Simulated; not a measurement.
The calculation's input:

```
crystal:
  periodic: [false, false, false]
  atoms:
    - {symbol: Al, position_ang: [-1.107155, 0.405844, 0.574124]}
    - {symbol: O, position_ang: [0.836692, 0.138729, 0.315676]}
    - {symbol: C, position_ang: [1.298374, -0.453381, -0.634964]}
    - {symbol: H, position_ang: [-1.617262, -0.341337, -0.725825]}
    - {symbol: F, position_ang: [-1.148904, 2.060117, 0.576826]}
    - {symbol: F, position_ang: [-1.290273, -0.365303, 2.026741]}
    - {symbol: H, position_ang: [0.642738, -0.876122, -1.409753]}
    - {symbol: H, position_ang: [2.385690, -0.568446, -0.722826]}
basis:
  gaussian: {orbitals: def2-TZVPP}
hamiltonian: {xc: pbe0, dispersion: d4}
output: {orbitals: {seedname: orbitals}}
```

Command:

```sh
dft run in.yaml --threads 4 --pin off --events-out ev --progress --plain --max-ram 9574MiB
```

The product side of a reaction path; geometry: PBE0-D4/def2-TZVP.

All numbers below come from an electronic-structure code, RKS PBE0-D4/def2-TZVPP.

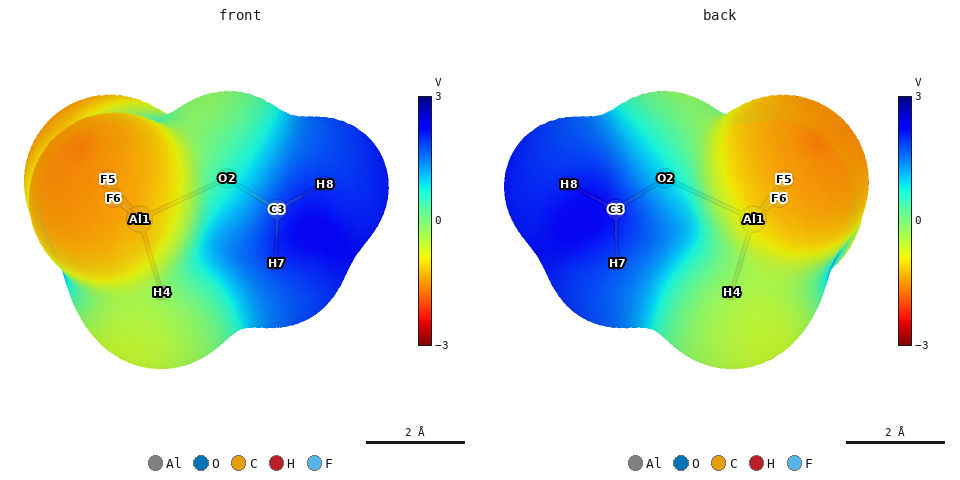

CH3AlF2O. The electrostatic potential painted on the density surface at 0.001 e/bohr³, seen from the front and from behind; the colour scale runs from red (negative) to blue (positive).

Question: Describe the electrostatic potential map.

Answer: The most negative region (about −1.6 V) lies over F5 and F6, the most positive (about +2.3 V) over the π face of C3.

Time and hardware: the PBE0-D4/def2-TZVPP run behind this (8 atoms in its input) took 1.4 s of wall time on 4 threads of Arm Neoverse V2. The host was shared with other jobs. The program was a development build.
